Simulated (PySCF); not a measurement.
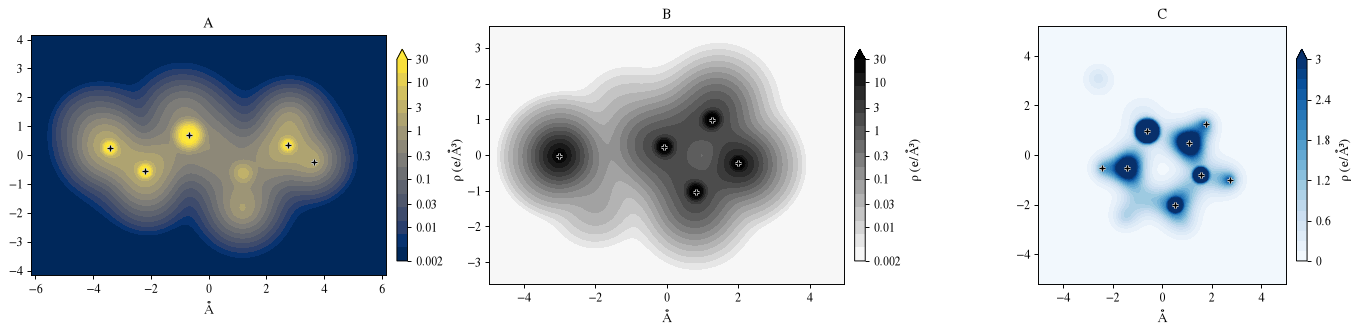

The total electron density of 3 systems, each on a plane through atoms (crosses mark nuclei in the plane).

Method: PBE0/pcSseg-1, SCF density, gas phase, non-relativistic (PySCF).

System 1: C$_{4}$H$_{11}$FOSi$_{2}$, the plane of atoms Si4, C5 and C7. Geometry: GFN2-xTB.

```xyz
19

C    -1.7411   -1.6320    0.0213
Si   -1.1812    0.0034   -0.7797
C    -2.5360    1.3176   -0.5336
Si    0.7777    0.7766    0.2236
C     2.2195   -0.2724   -0.5786
F     1.8526   -1.6075   -0.5363
C     3.4362   -0.0292    0.2059
O     4.0968    0.9769    0.1563
H    -1.9463   -1.5039    1.0812
H    -2.6455   -2.0168   -0.4423
H    -0.9731   -2.3939   -0.0743
H    -1.0245   -0.2233   -2.2320
H    -2.2625    2.2619   -0.9940
H    -2.7149    1.5088    0.5207
H    -3.4783    1.0028   -0.9714
H     0.8984    0.5244    1.6676
H     1.2073    2.1607    0.0105
H     2.3398   -0.0031   -1.6289
H     3.6652   -0.8418    0.9220
```

System 2: C$_{5}$H$_{9}$FO (SMILES FCCC1COC1), the plane of atoms C4, C5 and O6. Geometry: GFN2-xTB.

```xyz
16

F     2.3392   -0.6565    1.2419
C     2.0594    0.0756    0.1127
C     0.7928   -0.4455   -0.5522
C    -0.4310   -0.2429    0.3303
C    -1.7749   -0.6667   -0.2770
O    -2.2672    0.6733   -0.2207
C    -1.0501    1.1625    0.3465
H     2.9277   -0.0255   -0.5462
H     1.9486    1.1157    0.4353
H     0.6620    0.0714   -1.5042
H     0.9137   -1.5128   -0.7514
H    -0.2429   -0.6545    1.3223
H    -2.3798   -1.3471    0.3278
H    -1.7239   -1.0373   -1.3051
H    -0.5685    1.8979   -0.3060
H    -1.2128    1.6015    1.3347
```

System 3: C$_{5}$H$_{15}$BN$_{2}$Si, the plane of atoms Si4, N5 and B6. Geometry: GFN2-xTB.

```xyz
24

C     2.8827   -0.0706    0.6196
C     1.8313    0.0691   -0.4750
C     1.5625   -1.2833   -1.1295
Si    0.2462    0.8770    0.2002
N    -0.8966    1.1968   -1.0791
B    -2.2113    0.7454   -1.1273
C    -2.7659   -0.1646    0.0506
C    -2.0361   -0.0339    1.3867
N    -0.6038   -0.2157    1.2092
H     2.5364   -0.7518    1.3935
H     3.8158   -0.4634    0.2165
H     3.0883    0.8927    1.0808
H     2.2435    0.7362   -1.2389
H     0.8173   -1.1879   -1.9159
H     1.1902   -1.9917   -0.3933
H     2.4751   -1.6901   -1.5653
H     0.5734    2.1998    0.7842
H    -0.5557    1.7523   -1.8483
H    -2.8861    1.0019   -2.0553
H    -2.6834   -1.2041   -0.2805
H    -3.8295    0.0112    0.2252
H    -2.2566    0.9511    1.8214
H    -2.3969   -0.7945    2.0869
H    -0.1527   -0.5623    2.0411
```

### Match each panel to its system.

Panel A is system 1, C$_{4}$H$_{11}$FOSi$_{2}$: the plane holds C, Si and H. C–C (1.47 Å): ρ at the midpoint is about 1.9 e/Å³. Panel B is system 2, C$_{5}$H$_{9}$FO: the plane holds F, C and O. C–O (1.43 Å): ρ is about 2 e/Å³ halfway, with its minimum of 1.8 e/Å³ about 0.5 Å from C. Panel C is system 3, C$_{5}$H$_{15}$BN$_{2}$Si: the plane holds Si, N, B, C and H. B–N (1.39 Å): ρ is about 1.9 e/Å³ halfway.

Cost: 3 timed runs behind this (PBE0/pcSseg-1 NMR shielding; inputs of 16 to 24 atoms) took 46 s to 2 min of wall time each, on one thread of Arm Neoverse N1. The hosts were shared, so the times are rough.
